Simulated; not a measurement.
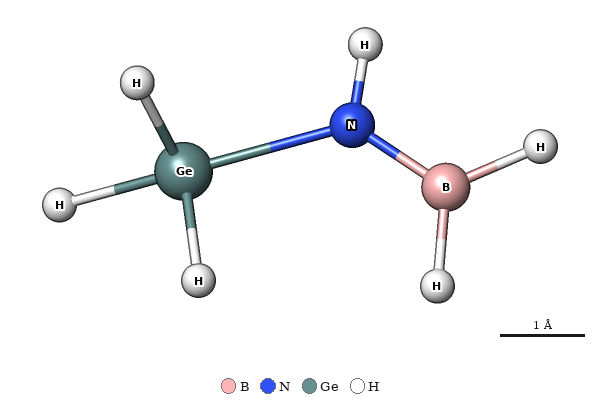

Fig. 1: The structure (ball-and-stick view, seen at a tilt). Sticks mark near contacts. Bond lengths as drawn: B–H 1.23 to 1.24 Å, B–N 1.38 Å, Ge–H 1.57 to 1.68 Å, Ge–N 2.12 Å and H–N 1.02 Å.

**GeBNH6 (charge −1): single-point calculation**

System: GeBNH6, charge −1, multiplicity 2.
Method: HF/def2-TZVP, UHF.

The geometry was optimised with PBE0/def2-SVP.

**Input file**
```yaml
crystal:
  periodic: [false, false, false]
  atoms:
    - symbol: B
      position_ang: [-0.903875, 0.701735, -1.306878]
    - symbol: N
      position_ang: [-0.011685, 0.762129, -0.260726]
    - symbol: Ge
      position_ang: [0.512180, -0.646919, 1.227467]
    - symbol: H
      position_ang: [-1.439948, -0.359372, -1.609629]
    - symbol: H
      position_ang: [-1.195201, 1.699669, -1.973824]
    - symbol: H
      position_ang: [0.366770, 1.680951, -0.036420]
    - symbol: H
      position_ang: [2.062085, -0.520977, 0.956558]
    - symbol: H
      position_ang: [0.056559, -1.847142, 0.325455]
    - symbol: H
      position_ang: [0.641715, -1.516174, 2.660897]
basis:
  gaussian: {orbitals: def2-TZVP}
total_charge: -1
magnetization: {spin_polarized: true, initial_magnetization: 1}
hamiltonian: {xc: hf}
```

Run as:
```bash
dft run molecule.yaml --threads 1 --pin off --max-ram 3480MiB --events-out events.jsonl --progress --plain --runs-dir runs
```

**Log**
```
Functional definition: HF
  name "HF"
  exchange = exact_x
  correlation = 0
1136 factors; their error is unknown
mean field evaluation 1: about -58719.0260 eV, gradient 1.5e1 eV
mean field evaluation 2: about -58720.6053 eV, gradient 6.1e0 eV
mean field evaluation 4: about -58720.8569 eV, gradient 6.4e-1 eV
mean field evaluation 8: about -58720.8674 eV, gradient 8.1e-2 eV
mean field -58722.01874413 eV, -2157.9943856329 hartree, gradient 2.0e-5 eV, S^2 0.766652; 0 other end points of the search recorded, 0 dependent functions left out
reference -58722.01874413 eV, -2157.9943856329 hartree; 26, 25 occupied and 120, 121 virtual orbitals, 1136 factors
Total energy: -58722.01874413 eV, -2157.9943856329 hartree
```

**Summary**

| quantity | value |
| --- | --- |
| outcome | converged |
| total energy | −2157.994386 hartree |
| basis functions | 146 |
| ⟨S²⟩ | 0.767 |
| SCF solution under orbital rotations | stable |
| hardware | 1 thread of Arm Neoverse V2, 24 GiB of memory available, shared host |
| wall time | 3.3 s |
| peak memory | 0.33 GiB |
